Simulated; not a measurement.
# Run report: BH2Cl2F, molecular dynamics (part 1 of 3)

- system: BH2Cl2F
- method: RKS r2SCANh-D4/def2-SVP

It belongs to a series of runs on one base structure; here: dynamics from the highest image of the converged band. Figures and captions count atoms from 1; the log counts them from 0 in places.

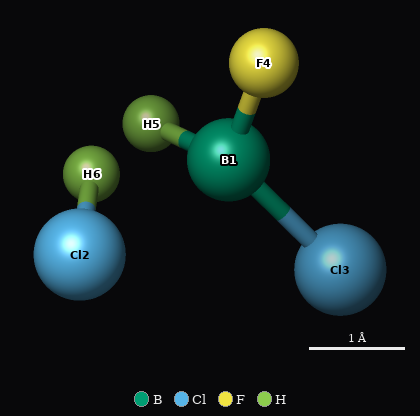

**Figure 1.** The structure as given in the input (ball-and-stick view, seen at a tilt; atoms are numbered from 1 in the order of the input). Bond lengths as drawn: B–Cl 1.76 Å, B–F 1.32 Å, B–H 1.31 Å and Cl–H 1.54 Å.

Input file
```yaml
crystal:
  periodic: [false, false, false]
  atoms:
    - { symbol: B, position_ang: [0.107366, -0.314738, 0.024381] }
    - { symbol: Cl, position_ang: [0.078429, 0.167894, 2.084552] }
    - { symbol: Cl, position_ang: [1.575909, 0.293912, -0.73841] }
    - { symbol: F, position_ang: [-1.08971, -0.03009, -0.462555] }
    - { symbol: H, position_ang: [0.225471, -1.592047, 0.294104] }
    - { symbol: H, position_ang: [0.162735, -1.13163, 1.254228] }
basis:
  gaussian: { orbitals: def2-SVP }
hamiltonian:
  xc: r2scanh
  dispersion: d4
md:
  timestep: 0.5
  n_steps: 200
  ensemble: nve
  temperature: 300.0
  initial_velocities: maxwell_boltzmann
  seed: 7175
```

Run on 2 threads of Intel Xeon @ 2.50GHz (Skylake/Cascade Lake), 32 GiB of memory available, shared host.

Launched with:
```bash
dft run input.yaml --threads 2 --pin off --max-ram 3072MiB --backend cpu --events-out ev --progress --plain --runs-dir out
```

Log
```
Engine: dft, x86_64-unknown-linux-gnu
Functional definition: r2SCANh
  parameter a = 0.1
  parameter k0 = 0.174
  parameter k1 = 0.065
  parameter a1 = 4.9479
  exchange = (1 - a)*r2scan_x(k0 = k0, k1 = k1, a1 = a1) + a*exact_x
  correlation = r2scan_c
758 factors; integrals over basis functions are off by at most 4.5e-4 eV
mean field evaluation 1: about -28457.8780 eV, gradient 2.4e1 eV
mean field evaluation 2: about -28456.6512 eV, gradient 3.8e1 eV
mean field evaluation 4: about -28458.8447 eV, gradient 5.6e-1 eV
mean field evaluation 8: about -28458.8622 eV, gradient 2.0e-2 eV
mean field -28458.86223385 eV, -1045.8438969844 hartree, gradient 9.2e-6 eV, S^2 0.000000; 0 other end points of the search recorded, 0 dependent functions left out
the calculation of the forces begins
reference -28458.86223965 eV, -1045.8438971974 hartree; 25, 25 occupied and 49, 49 virtual orbitals, 758 factors
md step     0: t =     0.00 fs  T =   300.0 K  F+E_penalty+E_count = -28458.89310470 eV  E_kin = 0.155112 eV  conserved = -28458.73799270 eV  (25 SCF iters)
these checks for a lower state are left out or cut short: starts, cluster_reference, orbital_swaps, neighbouring_geometries, increment
758 factors; integrals over basis functions are off by at most 4.3e-4 eV
mean field evaluation 16: about -28458.8415 eV, gradient 7.8e-1 eV
mean field -28458.86011194 eV, -1045.8438190055 hartree, gradient 1.4e-5 eV, S^2 0.000000; 0 other end points of the search recorded, 0 dependent functions left out
the calculation of the forces begins
reference -28458.86011773 eV, -1045.8438192183 hartree; 25, 25 occupied and 49, 49 virtual orbitals, 758 factors
md step     1: t =     0.50 fs  T =   295.9 K  F+E_penalty+E_count = -28458.89096549 eV  E_kin = 0.152979 eV  conserved = -28458.73798677 eV  (29 SCF iters)
[... from here on the SCF iterations and repeated set-up lines of each step are left out, up to the last step ...]
md step     2: t =     1.00 fs  T =   283.8 K  F+E_penalty+E_count = -28458.88468264 eV  E_kin = 0.146728 eV  conserved = -28458.73795509 eV  (29 SCF iters)
md step     3: t =     1.50 fs  T =   264.7 K  F+E_penalty+E_count = -28458.87478382 eV  E_kin = 0.136883 eV  conserved = -28458.73790120 eV  (29 SCF iters)
md step     4: t =     2.00 fs  T =   240.4 K  F+E_penalty+E_count = -28458.86214352 eV  E_kin = 0.124312 eV  conserved = -28458.73783180 eV  (29 SCF iters)
md step     5: t =     2.50 fs  T =   213.0 K  F+E_penalty+E_count = -28458.84787655 eV  E_kin = 0.110121 eV  conserved = -28458.73775561 eV  (29 SCF iters)
md step     6: t =     3.00 fs  T =   184.7 K  F+E_penalty+E_count = -28458.83320052 eV  E_kin = 0.095518 eV  conserved = -28458.73768220 eV  (29 SCF iters)
md step     7: t =     3.50 fs  T =   158.0 K  F+E_penalty+E_count = -28458.81928868 eV  E_kin = 0.081669 eV  conserved = -28458.73761973 eV  (29 SCF iters)
md step     8: t =     4.00 fs  T =   134.5 K  F+E_penalty+E_count = -28458.80713779 eV  E_kin = 0.069563 eV  conserved = -28458.73757485 eV  (29 SCF iters)
md step     9: t =     4.50 fs  T =   115.9 K  F+E_penalty+E_count = -28458.79746427 eV  E_kin = 0.059913 eV  conserved = -28458.73755144 eV  (22 SCF iters)
md step    10: t =     5.00 fs  T =   102.7 K  F+E_penalty+E_count = -28458.79064281 eV  E_kin = 0.053092 eV  conserved = -28458.73755036 eV  (22 SCF iters)
md step    11: t =     5.50 fs  T =    95.0 K  F+E_penalty+E_count = -28458.78669352 eV  E_kin = 0.049124 eV  conserved = -28458.73756932 eV  (22 SCF iters)
md step    12: t =     6.00 fs  T =    92.3 K  F+E_penalty+E_count = -28458.78531870 eV  E_kin = 0.047715 eV  conserved = -28458.73760324 eV  (29 SCF iters)
md step    13: t =     6.50 fs  T =    93.5 K  F+E_penalty+E_count = -28458.78598408 eV  E_kin = 0.048339 eV  conserved = -28458.73764495 eV  (29 SCF iters)
md step    14: t =     7.00 fs  T =    97.4 K  F+E_penalty+E_count = -28458.78803308 eV  E_kin = 0.050347 eV  conserved = -28458.73768624 eV  (29 SCF iters)
md step    15: t =     7.50 fs  T =   102.7 K  F+E_penalty+E_count = -28458.79081718 eV  E_kin = 0.053098 eV  conserved = -28458.73771915 eV  (29 SCF iters)
md step    16: t =     8.00 fs  T =   108.5 K  F+E_penalty+E_count = -28458.79382164 eV  E_kin = 0.056084 eV  conserved = -28458.73773729 eV  (29 SCF iters)
md step    17: t =     8.50 fs  T =   114.2 K  F+E_penalty+E_count = -28458.79676512 eV  E_kin = 0.059028 eV  conserved = -28458.73773747 eV  (29 SCF iters)
md step    18: t =     9.00 fs  T =   119.8 K  F+E_penalty+E_count = -28458.79965237 eV  E_kin = 0.061932 eV  conserved = -28458.73771989 eV  (26 SCF iters)
md step    19: t =     9.50 fs  T =   125.9 K  F+E_penalty+E_count = -28458.80276982 eV  E_kin = 0.065081 eV  conserved = -28458.73768844 eV  (29 SCF iters)
md step    20: t =    10.00 fs  T =   133.4 K  F+E_penalty+E_count = -28458.80662252 eV  E_kin = 0.068972 eV  conserved = -28458.73765028 eV  (29 SCF iters)
md step    21: t =    10.50 fs  T =   143.5 K  F+E_penalty+E_count = -28458.81182464 eV  E_kin = 0.074211 eV  conserved = -28458.73761338 eV  (29 SCF iters)
md step    22: t =    11.00 fs  T =   157.4 K  F+E_penalty+E_count = -28458.81897162 eV  E_kin = 0.081387 eV  conserved = -28458.73758505 eV  (29 SCF iters)
md step    23: t =    11.50 fs  T =   175.9 K  F+E_penalty+E_count = -28458.82852242 eV  E_kin = 0.090952 eV  conserved = -28458.73757019 eV  (29 SCF iters)
md step    24: t =    12.00 fs  T =   199.5 K  F+E_penalty+E_count = -28458.84071686 eV  E_kin = 0.103146 eV  conserved = -28458.73757072 eV  (29 SCF iters)
md step    25: t =    12.50 fs  T =   228.1 K  F+E_penalty+E_count = -28458.85553921 eV  E_kin = 0.117953 eV  conserved = -28458.73758604 eV  (29 SCF iters)
md step    26: t =    13.00 fs  T =   261.3 K  F+E_penalty+E_count = -28458.87272562 eV  E_kin = 0.135112 eV  conserved = -28458.73761332 eV  (29 SCF iters)
md step    27: t =    13.50 fs  T =   298.2 K  F+E_penalty+E_count = -28458.89180842 eV  E_kin = 0.154160 eV  conserved = -28458.73764823 eV  (29 SCF iters)
md step    28: t =    14.00 fs  T =   337.5 K  F+E_penalty+E_count = -28458.91218868 eV  E_kin = 0.174504 eV  conserved = -28458.73768501 eV  (29 SCF iters)
md step    29: t =    14.50 fs  T =   378.1 K  F+E_penalty+E_count = -28458.93323319 eV  E_kin = 0.195516 eV  conserved = -28458.73771688 eV  (29 SCF iters)
md step    30: t =    15.00 fs  T =   419.0 K  F+E_penalty+E_count = -28458.95438846 eV  E_kin = 0.216651 eV  conserved = -28458.73773700 eV  (29 SCF iters)
md step    31: t =    15.50 fs  T =   459.5 K  F+E_penalty+E_count = -28458.97529706 eV  E_kin = 0.237558 eV  conserved = -28458.73773888 eV  (29 SCF iters)
md step    32: t =    16.00 fs  T =   499.3 K  F+E_penalty+E_count = -28458.99590024 eV  E_kin = 0.258181 eV  conserved = -28458.73771889 eV  (29 SCF iters)
md step    33: t =    16.50 fs  T =   539.3 K  F+E_penalty+E_count = -28459.01649620 eV  E_kin = 0.278819 eV  conserved = -28458.73767759 eV  (29 SCF iters)
md step    34: t =    17.00 fs  T =   580.4 K  F+E_penalty+E_count = -28459.03772811 eV  E_kin = 0.300107 eV  conserved = -28458.73762066 eV  (29 SCF iters)
md step    35: t =    17.50 fs  T =   624.6 K  F+E_penalty+E_count = -28459.06049094 eV  E_kin = 0.322932 eV  conserved = -28458.73755874 eV  (29 SCF iters)
md step    36: t =    18.00 fs  T =   673.6 K  F+E_penalty+E_count = -28459.08576925 eV  E_kin = 0.348265 eV  conserved = -28458.73750428 eV  (26 SCF iters)
md step    37: t =    18.50 fs  T =   729.1 K  F+E_penalty+E_count = -28459.11443902 eV  E_kin = 0.376969 eV  conserved = -28458.73747045 eV  (28 SCF iters)
md step    38: t =    19.00 fs  T =   792.2 K  F+E_penalty+E_count = -28459.14705835 eV  E_kin = 0.409588 eV  conserved = -28458.73747020 eV  (28 SCF iters)
md step    39: t =    19.50 fs  T =   862.9 K  F+E_penalty+E_count = -28459.18367372 eV  E_kin = 0.446162 eV  conserved = -28458.73751214 eV  (27 SCF iters)
md step    40: t =    20.00 fs  T =   940.2 K  F+E_penalty+E_count = -28459.22369846 eV  E_kin = 0.486104 eV  conserved = -28458.73759433 eV  (27 SCF iters)
md step    41: t =    20.50 fs  T =  1021.7 K  F+E_penalty+E_count = -28459.26597054 eV  E_kin = 0.528277 eV  conserved = -28458.73769319 eV  (27 SCF iters, 3 dispersion substeps)
md step    42: t =    21.00 fs  T =  1105.1 K  F+E_penalty+E_count = -28459.30912441 eV  E_kin = 0.571362 eV  conserved = -28458.73776210 eV  (27 SCF iters, 3 dispersion substeps)
md step    43: t =    21.50 fs  T =  1188.6 K  F+E_penalty+E_count = -28459.35229447 eV  E_kin = 0.614543 eV  conserved = -28458.73775151 eV  (27 SCF iters, 3 dispersion substeps)
md step    44: t =    22.00 fs  T =  1273.0 K  F+E_penalty+E_count = -28459.39582873 eV  E_kin = 0.658181 eV  conserved = -28458.73764815 eV  (27 SCF iters, 3 dispersion substeps)
md step    45: t =    22.50 fs  T =  1361.4 K  F+E_penalty+E_count = -28459.44141779 eV  E_kin = 0.703906 eV  conserved = -28458.73751214 eV  (27 SCF iters, 3 dispersion substeps)
md step    46: t =    23.00 fs  T =  1457.7 K  F+E_penalty+E_count = -28459.49115087 eV  E_kin = 0.753693 eV  conserved = -28458.73745822 eV  (27 SCF iters, 3 dispersion substeps)
md step    47: t =    23.50 fs  T =  1563.3 K  F+E_penalty+E_count = -28459.54583293 eV  E_kin = 0.808266 eV  conserved = -28458.73756700 eV  (27 SCF iters, 3 dispersion substeps)
md step    48: t =    24.00 fs  T =  1675.0 K  F+E_penalty+E_count = -28459.60386048 eV  E_kin = 0.866060 eV  conserved = -28458.73780028 eV  (27 SCF iters, 3 dispersion substeps)
md step    49: t =    24.50 fs  T =  1786.7 K  F+E_penalty+E_count = -28459.66181252 eV  E_kin = 0.923786 eV  conserved = -28458.73802630 eV  (27 SCF iters, 3 dispersion substeps)
md step    50: t =    25.00 fs  T =  1892.1 K  F+E_penalty+E_count = -28459.71639600 eV  E_kin = 0.978268 eV  conserved = -28458.73812829 eV  (28 SCF iters, 3 dispersion substeps)
md step    51: t =    25.50 fs  T =  1988.5 K  F+E_penalty+E_count = -28459.76619752 eV  E_kin = 1.028116 eV  conserved = -28458.73808156 eV  (28 SCF iters, 3 dispersion substeps)
md step    52: t =    26.00 fs  T =  2077.5 K  F+E_penalty+E_count = -28459.81207638 eV  E_kin = 1.074127 eV  conserved = -28458.73794895 eV  (28 SCF iters, 3 dispersion substeps)
md step    53: t =    26.50 fs  T =  2163.1 K  F+E_penalty+E_count = -28459.85622925 eV  E_kin = 1.118406 eV  conserved = -28458.73782288 eV  (28 SCF iters, 3 dispersion substeps)
md step    54: t =    27.00 fs  T =  2249.3 K  F+E_penalty+E_count = -28459.90074516 eV  E_kin = 1.162965 eV  conserved = -28458.73778024 eV  (28 SCF iters, 3 dispersion substeps)
md step    55: t =    27.50 fs  T =  2337.4 K  F+E_penalty+E_count = -28459.94638397 eV  E_kin = 1.208525 eV  conserved = -28458.73785881 eV  (26 SCF iters, 3 dispersion substeps)
md step    56: t =    28.00 fs  T =  2425.2 K  F+E_penalty+E_count = -28459.99198121 eV  E_kin = 1.253939 eV  conserved = -28458.73804259 eV  (28 SCF iters, 3 dispersion substeps)
md step    57: t =    28.50 fs  T =  2507.4 K  F+E_penalty+E_count = -28460.03470477 eV  E_kin = 1.296447 eV  conserved = -28458.73825801 eV  (28 SCF iters, 3 dispersion substeps)
md step    58: t =    29.00 fs  T =  2577.8 K  F+E_penalty+E_count = -28460.07121981 eV  E_kin = 1.332828 eV  conserved = -28458.73839178 eV  (28 SCF iters, 3 dispersion substeps)
md step    59: t =    29.50 fs  T =  2632.5 K  F+E_penalty+E_count = -28460.09943970 eV  E_kin = 1.361090 eV  conserved = -28458.73834925 eV  (28 SCF iters, 3 dispersion substeps)
md step    60: t =    30.00 fs  T =  2672.5 K  F+E_penalty+E_count = -28460.11993205 eV  E_kin = 1.381789 eV  conserved = -28458.73814337 eV  (28 SCF iters, 3 dispersion substeps)
md step    61: t =    30.50 fs  T =  2703.3 K  F+E_penalty+E_count = -28460.13566284 eV  E_kin = 1.397731 eV  conserved = -28458.73793158 eV  (28 SCF iters, 3 dispersion substeps)
md step    62: t =    31.00 fs  T =  2730.6 K  F+E_penalty+E_count = -28460.14970545 eV  E_kin = 1.411807 eV  conserved = -28458.73789878 eV  (28 SCF iters, 3 dispersion substeps)
md step    63: t =    31.50 fs  T =  2755.1 K  F+E_penalty+E_count = -28460.16259663 eV  E_kin = 1.424518 eV  conserved = -28458.73807870 eV  (28 SCF iters, 3 dispersion substeps)
md step    64: t =    32.00 fs  T =  2772.7 K  F+E_penalty+E_count = -28460.17191852 eV  E_kin = 1.433615 eV  conserved = -28458.73830357 eV  (28 SCF iters, 3 dispersion substeps)
md step    65: t =    32.50 fs  T =  2777.8 K  F+E_penalty+E_count = -28460.17463254 eV  E_kin = 1.436240 eV  conserved = -28458.73839227 eV  (28 SCF iters, 3 dispersion substeps)
md step    66: t =    33.00 fs  T =  2768.6 K  F+E_penalty+E_count = -28460.16975858 eV  E_kin = 1.431480 eV  conserved = -28458.73827908 eV  (28 SCF iters, 3 dispersion substeps)
md step    67: t =    33.50 fs  T =  2748.9 K  F+E_penalty+E_count = -28460.15932120 eV  E_kin = 1.421272 eV  conserved = -28458.73804946 eV  (28 SCF iters, 3 dispersion substeps)
md step    68: t =    34.00 fs  T =  2725.8 K  F+E_penalty+E_count = -28460.14717722 eV  E_kin = 1.409373 eV  conserved = -28458.73780438 eV  (28 SCF iters, 3 dispersion substeps)
md step    69: t =    34.50 fs  T =  2706.8 K  F+E_penalty+E_count = -28460.13721930 eV  E_kin = 1.399545 eV  conserved = -28458.73767451 eV  (28 SCF iters, 3 dispersion substeps)
md step    70: t =    35.00 fs  T =  2696.0 K  F+E_penalty+E_count = -28460.13162848 eV  E_kin = 1.393951 eV  conserved = -28458.73767701 eV  (28 SCF iters, 3 dispersion substeps)
md step    71: t =    35.50 fs  T =  2693.2 K  F+E_penalty+E_count = -28460.13028271 eV  E_kin = 1.392469 eV  conserved = -28458.73781367 eV  (28 SCF iters, 3 dispersion substeps)
md step    72: t =    36.00 fs  T =  2694.1 K  F+E_penalty+E_count = -28460.13094533 eV  E_kin = 1.392944 eV  conserved = -28458.73800122 eV  (28 SCF iters, 3 dispersion substeps)
md step    73: t =    36.50 fs  T =  2692.9 K  F+E_penalty+E_count = -28460.13045452 eV  E_kin = 1.392333 eV  conserved = -28458.73812149 eV  (28 SCF iters, 3 dispersion substeps)
md step    74: t =    37.00 fs  T =  2685.5 K  F+E_penalty+E_count = -28460.12661643 eV  E_kin = 1.388530 eV  conserved = -28458.73808604 eV  (25 SCF iters, 3 dispersion substeps)
md step    75: t =    37.50 fs  T =  2672.5 K  F+E_penalty+E_count = -28460.11969353 eV  E_kin = 1.381813 eV  conserved = -28458.73788065 eV  (28 SCF iters, 3 dispersion substeps)
md step    76: t =    38.00 fs  T =  2659.0 K  F+E_penalty+E_count = -28460.11244402 eV  E_kin = 1.374785 eV  conserved = -28458.73765942 eV  (28 SCF iters, 3 dispersion substeps)
md step    77: t =    38.50 fs  T =  2650.3 K  F+E_penalty+E_count = -28460.10791008 eV  E_kin = 1.370292 eV  conserved = -28458.73761768 eV  (28 SCF iters, 3 dispersion substeps)
md step    78: t =    39.00 fs  T =  2647.4 K  F+E_penalty+E_count = -28460.10661634 eV  E_kin = 1.368811 eV  conserved = -28458.73780514 eV  (28 SCF iters, 3 dispersion substeps)
md step    79: t =    39.50 fs  T =  2645.3 K  F+E_penalty+E_count = -28460.10579662 eV  E_kin = 1.367708 eV  conserved = -28458.73808874 eV  (28 SCF iters, 3 dispersion substeps)
md step    80: t =    40.00 fs  T =  2636.4 K  F+E_penalty+E_count = -28460.10139877 eV  E_kin = 1.363138 eV  conserved = -28458.73826064 eV  (28 SCF iters, 3 dispersion substeps)
md step    81: t =    40.50 fs  T =  2616.4 K  F+E_penalty+E_count = -28460.09102944 eV  E_kin = 1.352795 eV  conserved = -28458.73823432 eV  (30 SCF iters, 3 dispersion substeps)
md step    82: t =    41.00 fs  T =  2586.2 K  F+E_penalty+E_count = -28460.07524610 eV  E_kin = 1.337175 eV  conserved = -28458.73807093 eV  (30 SCF iters, 3 dispersion substeps)
md step    83: t =    41.50 fs  T =  2550.8 K  F+E_penalty+E_count = -28460.05674122 eV  E_kin = 1.318859 eV  conserved = -28458.73788179 eV  (30 SCF iters, 3 dispersion substeps)
md step    84: t =    42.00 fs  T =  2515.8 K  F+E_penalty+E_count = -28460.03854987 eV  E_kin = 1.300776 eV  conserved = -28458.73777425 eV  (30 SCF iters, 3 dispersion substeps)
md step    85: t =    42.50 fs  T =  2484.5 K  F+E_penalty+E_count = -28460.02239039 eV  E_kin = 1.284593 eV  conserved = -28458.73779720 eV  (30 SCF iters, 3 dispersion substeps)
md step    86: t =    43.00 fs  T =  2456.1 K  F+E_penalty+E_count = -28460.00784693 eV  E_kin = 1.269902 eV  conserved = -28458.73794471 eV  (29 SCF iters, 3 dispersion substeps)
md step    87: t =    43.50 fs  T =  2426.0 K  F+E_penalty+E_count = -28459.99250535 eV  E_kin = 1.254362 eV  conserved = -28458.73814333 eV  (30 SCF iters, 3 dispersion substeps)
md step    88: t =    44.00 fs  T =  2388.2 K  F+E_penalty+E_count = -28459.97309494 eV  E_kin = 1.234814 eV  conserved = -28458.73828053 eV  (30 SCF iters, 3 dispersion substeps)
md step    89: t =    44.50 fs  T =  2338.4 K  F+E_penalty+E_count = -28459.94729448 eV  E_kin = 1.209047 eV  conserved = -28458.73824705 eV  (30 SCF iters, 3 dispersion substeps)
md step    90: t =    45.00 fs  T =  2277.1 K  F+E_penalty+E_count = -28459.91539994 eV  E_kin = 1.177376 eV  conserved = -28458.73802407 eV  (30 SCF iters, 3 dispersion substeps)
```

The r2SCANh-D4/def2-SVP dynamics run behind this (6 atoms in its input) needed 6.2 min of wall time on 2 threads of Intel Xeon Platinum 8259CL (Skylake/Cascade Lake). The machine was shared, and the program was a development build.
